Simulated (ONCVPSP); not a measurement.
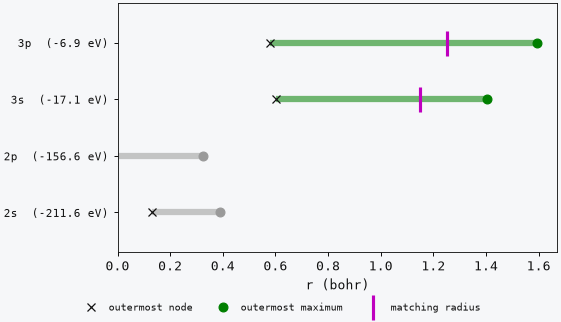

Outer shells of the all-electron reference atom: each bar runs from the outermost node (or the nucleus) to the outermost maximum of u(r); the tick is the radius chosen for the pseudo-wave. Shells without a tick have no pseudo-wave of their own. Levels, nodes and maxima are from ld1.x, scalar-relativistic.

- Radii against the shells: 3s: 1.15 bohr, between node and maximum; 3p: 1.25 bohr, between node and maximum.

## Run report: S, pseudopotential generation

Sulfur (S, Z = 16), core [Ne], reference valence 3s2 3p4, valence charge 6. Computed at this level: ONCV potential, BLYP, scalar-relativistic, made with ONCVPSP 4.0.1.

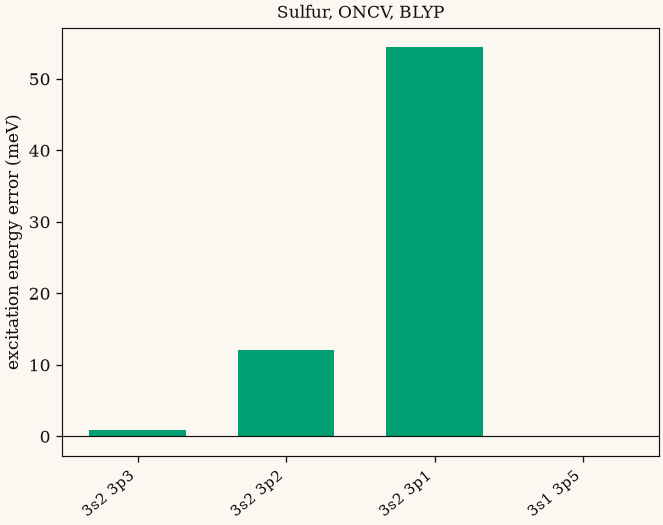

Errors, all-electron minus pseudo, of the energies of valence configurations relative to the unpolarised reference 3s2 3p4.

- Worst configuration: 3s2 3p1 (charge +3): the error is +54 meV on an all-electron energy of +67.68 eV relative to the reference, or 0.08 %.
- Errors in meV: 3s2 3p3: +0.9; 3s2 3p2: +12; 3s2 3p1: +54; 3s1 3p5: -0.1. The potential isn't sound: its ghost test gives GHOST(-) flagged for s at -193.9 eV; no localised positive-energy state flagged (flags above 300 eV left out).

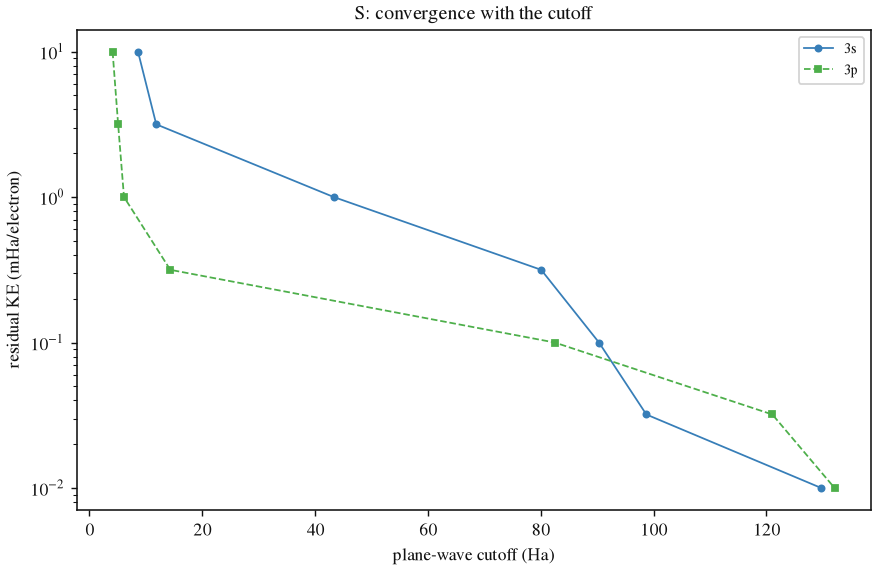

Residual kinetic energy of the pseudo-waves (the first of each channel, and further valence shells) beyond the plane-wave cutoff, as the generator prints it.

- Hardest wave at 1 mHa per electron: 3s, with rc = 1.15 bohr and qcut = 6.4 1/bohr. The optimisation minimises, but can't always remove, the kinetic energy above qcut²/2 = 20.5 Ha, and a larger rc would as a rule soften the wave at some cost in transferability.
- Cutoffs for the occupied states: 43 Ha for 1 mHa and 90 Ha for 0.1 mHa per electron. The first is set by 3s.
- Cutoffs for 1 mHa per electron: 3s: 43 Ha; 3p: 6.1 Ha.

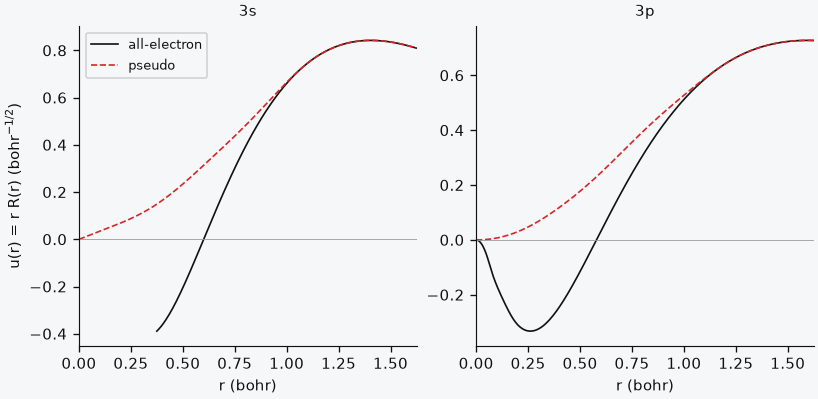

Partial waves u(r) = r R(r), all-electron (solid) and pseudo (dashed). The innermost oscillations of some all-electron curves aren't drawn. Reference configuration 3s2 3p4.

- Matching radii: 3s at 1.15 bohr; 3p at 1.25 bohr. The curves merge smoothly, so the plot gives these only roughly.
- Nodes of the pseudo-waves: 3s has no node; 3p has no node.
- Cutoffs needed: 43 Ha (loose) and 90 Ha (tight), as the cutoffs at which the residual kinetic energy of the hardest occupied pseudo-wave falls to 1 and 0.1 mHa per electron.

Input and output of the run follow.

Input file:
```
# ATOM AND REFERENCE CONFIGURATION
# atsym  z   nc   nv     iexc    psfile
  S 16.00    3    2  -106131      upf
#
#   n    l    f
    1    0    2.00
    2    0    2.00
    2    1    6.00
    3    0    2.00
    3    1    4.00
#
# PSEUDOPOTENTIAL AND OPTIMIZATION
# lmax
    1
#
#   l,   rc,      ep,       ncon, nbas, qcut
    0    1.15    0.00    4    7    6.40
    1    1.25    0.00    4    8    5.70
#
# LOCAL POTENTIAL
# lloc, lpopt,  rc(5),   dvloc0
    4    5    1.00    0.00
#
# VANDERBILT-KLEINMAN-BYLANDER PROJECTORs
# l, nproj, debl
    0    2    1.50
    1    2    1.45
#
# MODEL CORE CHARGE
# icmod, fcfact, rcfact
    3    5.00    1.30
#
# LOG DERIVATIVE ANALYSIS
# epsh1, epsh2, depsh
   -2.00    5.00    0.02
#
# OUTPUT GRID
# rlmax, drl
    6.00    0.01
#
# TEST CONFIGURATIONS
# ncnf
    4
# nvcnf
#   n    l    f
    2
    3    0    2.00
    3    1    3.00
#
    2
    3    0    2.00
    3    1    2.00
#
    2
    3    0    2.00
    3    1    1.00
#
    2
    3    0    1.00
    3    1    5.00
#
```

Run as:
```bash
oncvpsp.x < S.dat > S.out
```

The program's output (extracts):
```
ONCVPSP  (Optimized Norm-Conservinng Vanderbilt PSeudopotential)
scalar-relativistic version 4.0.1

#   n    l    f        energy (Ha)
    1    0    2.00    -8.8470269E+01
    2    0    2.00    -7.7749319E+00
    2    1    6.00    -5.7539650E+00
    3    0    2.00    -6.2888819E-01
    3    1    4.00    -2.5229468E-01

Reference configufation results
  iterations    23
  all-electron total energy (Ha)   -3.99231167D+02

Begin loop to  construct optimized pseudo wave functions
and semi-local pseudopoentials for all angular momenta

   Wellstate for l =  0  n =  4
     eigenvalue =   0.8711
     asymptotic potential =   1.3711
     half-point radius =  3.0451

Calculating optimized projector #   1

 for l=   0

    Fraction of norm inside rc  0.193747
    Optimizing pswf for qcut=   6.39 a_B^-1,  ecut=  20.42 Ha
    Residual kinetic energy error=  1.96D-03 Ha

    Energy error per electron        Cutoff
         Ha          eV             Ha
         0.01000     0.27211        8.61
         0.00100     0.02721       43.32
         0.00010     0.00272       90.32
         0.00001     0.00027      129.71

Calculating optimized projector #   2

 for l=   0

    Fraction of norm inside rc  0.093734
    Optimizing pswf for qcut=   6.39 a_B^-1,  ecut=  20.42 Ha
    Residual kinetic energy error=  6.61D-04 Ha

    Energy error per electron        Cutoff
         Ha          eV             Ha
         0.01000     0.27211       11.27
         0.00100     0.02721       17.90
         0.00010     0.00272      114.61
         0.00001     0.00027      139.25

   Wellstate for l =  1  n =  4
     eigenvalue =   1.1977
     asymptotic potential =   1.6977
     half-point radius =  3.0551

Calculating optimized projector #   1

 for l=   1

    Fraction of norm inside rc  0.164286
    Optimizing pswf for qcut=   5.71 a_B^-1,  ecut=  16.30 Ha
    Residual kinetic energy error=  2.89D-04 Ha

    Energy error per electron        Cutoff
         Ha          eV             Ha
         0.01000     0.27211        4.11
         0.00100     0.02721        6.13
         0.00010     0.00272       82.48
         0.00001     0.00027      132.08

Calculating optimized projector #   2

 for l=   1

    Fraction of norm inside rc  0.132656
    Optimizing pswf for qcut=   5.71 a_B^-1,  ecut=  16.30 Ha
    Residual kinetic energy error=  8.20D-03 Ha

    Energy error per electron        Cutoff
         Ha          eV             Ha
         0.01000     0.27211        6.27
         0.00100     0.02721      100.73
         0.00010     0.00272      168.75
         0.00001     0.00027      199.61

Construct Vanderbilt / Kleinmman-Bylander projectors

B matrix Hermiticity error, ll=   0
   1   2    8.3809E-05

  Orthonormal projector coefficients -1.6860E+01  5.8304E+00

B matrix Hermiticity error, ll=   1
   1   2    7.0511E-05

  Orthonormal projector coefficients  5.9919E+01  3.1927E+00

Model core correction analysis
  based on d2Exc/dn_idn_j

d2excae - all-electron derivatives

   -3.370247D-02   -2.761153D-02
   -2.761205D-02   -2.552517D-02

d2excps - pseudofunction derivatives with no core correction

   -3.706323D-02   -2.979565D-02
   -2.979716D-02   -2.688696D-02

rms 2nd derivative error    2.381923E-03

rmatch, rhocmatch    0.9246    1.9380

Teter function model core charge with specified parameters

d2excps - pseudofunction derivatives with core correction

   -3.507861D-02   -2.860345D-02
   -2.860432D-02   -2.615941D-02

rms 2nd derivative error    1.032537E-03

Pseudoatom total energy  -10.115505

Diagnostic tests using Vanderbilt-Kleinman-Bylander pseudopotentials
  1 or more projectors used as specified by nproj input data

   l    rcore       rmatch      e in        delta e   norm test  slope test

   0   1.1537192   1.1887486  -0.6288882   0.0000008   1.0000522   1.0000368
   0   1.1537192   1.1887486   0.8711118   0.0000306   1.0001716   1.0001716

   1   1.2545034   1.2925929  -0.2522947   0.0000058   1.0000372   1.0000252
   1   1.2545034   1.2925929   1.1977053   0.0000255   1.0001749   1.0001749

 Testing for bound ghosts
   n   l    E NL Schr. Eq   E Basis Diag.   E Cutoff

       0                       -7.123877    139.42  WARNING - GHOST(-)
   1   0       -0.628887       -0.590010    139.42

   2   1       -0.252289       -0.192703    190.67

 Testing for highly-localized positive-energy ghosts
       l    <radius>/rc     E Basis Diag.   E Cutoff

       1        0.930221       63.831836    190.67  WARNING - GHOST(+)

       1        0.811555      109.553190    190.67  WARNING - GHOST(+)

       1        0.657981      183.949049    190.67  WARNING - GHOST(+)

Test configuration 0

   n   l     f        eae           eps        diff
   1   0  2.0000  -88.47026915
   2   0  2.0000   -7.77493187
   2   1  6.0000   -5.75396500
   3   0  2.0000   -0.62888819   -0.62888740    7.88D-07
   3   1  4.0000   -0.25229468   -0.25228888    5.80D-06

    Total energies and differences
      AE_ref= -3.99231167D+02  AE_tst= -3.99231167D+02  dif=  0.00D+00
      PS_ref= -1.01155048D+01  PS_tst= -1.01155048D+01  dif=  0.00D+00
      PSP excitation error=  0.00D+00

Test configuration 1

   n   l     f        eae           eps        diff
   1   0  2.0000  -88.91048422
   2   0  2.0000   -8.20592665
   2   1  6.0000   -6.18595449
   3   0  2.0000   -1.00944167   -1.00924267    1.99D-04
   3   1  3.0000   -0.61164012   -0.61146281    1.77D-04

    Total energies and differences
      AE_ref= -3.99231167D+02  AE_tst= -3.98804184D+02  dif=  4.27D-01
      PS_ref= -1.01155048D+01  PS_tst= -9.68855539D+00  dif=  4.27D-01
      PSP excitation error=  3.31D-05

Test configuration 2

   n   l     f        eae           eps        diff
   1   0  2.0000  -89.44307074
   2   0  2.0000   -8.71988975
   2   1  6.0000   -6.70183449
   3   0  2.0000   -1.44212683   -1.44119917    9.28D-04
   3   1  2.0000   -1.02321292   -1.02233674    8.76D-04

    Total energies and differences
      AE_ref= -3.99231167D+02  AE_tst= -3.97990667D+02  dif=  1.24D+00
      PS_ref= -1.01155048D+01  PS_tst= -8.87544707D+00  dif=  1.24D+00
      PSP excitation error=  4.43D-04

Test configuration 3

   n   l     f        eae           eps        diff
   1   0  2.0000  -90.05903825
   2   0  2.0000   -9.30621224
   2   1  6.0000   -7.29114319
   3   0  2.0000   -1.91582486   -1.91311029    2.71D-03
   3   1  1.0000   -1.47690904   -1.47428081    2.63D-03

    Total energies and differences
      AE_ref= -3.99231167D+02  AE_tst= -3.96743874D+02  dif=  2.49D+00
      PS_ref= -1.01155048D+01  PS_tst= -7.63021530D+00  dif=  2.49D+00
      PSP excitation error=  2.00D-03

Test configuration 4

   n   l     f        eae           eps        diff
   1   0  2.0000  -88.52274449
   2   0  2.0000   -7.82658019
   2   1  6.0000   -5.80502587
   3   0  1.0000   -0.65371389   -0.65366281    5.11D-05
   3   1  5.0000   -0.27216671   -0.27213485    3.19D-05

    Total energies and differences
      AE_ref= -3.99231167D+02  AE_tst= -3.98852059D+02  dif=  3.79D-01
      PS_ref= -1.01155048D+01  PS_tst= -9.73639417D+00  dif=  3.79D-01
      PSP excitation error= -2.52D-06
```

Key numbers:

- outcome: generated, with a ghost state
- cutoffs needed: 43 Ha and 90 Ha (the cutoffs at which the residual kinetic energy of the hardest occupied pseudo-wave falls to 1 and 0.1 mHa per electron)
- ghost test: GHOST(-) flagged for s at -193.9 eV; no localised positive-energy state flagged (flags above 300 eV left out)
- largest excitation error: +54 meV (all-electron minus pseudo) for 3s2 3p1, out of 4 test configurations
- rms error of d²Exc/dni dnj: 2.38 mHa without and 1.03 mHa with the model core
- range over which the phases arctan(r R′/R) at the test radius agree within 0.05 rad (a looser test near the poles than one of phase shifts): s: over the whole range computed; p: over the whole range computed; d: not judged, local potential alone; f: not judged, local potential alone
- hardware: 1 CPU thread, shared host
- wall time: 2.5 s

Remarks:

The potential has a bound ghost state, so it can't be used as it stands.
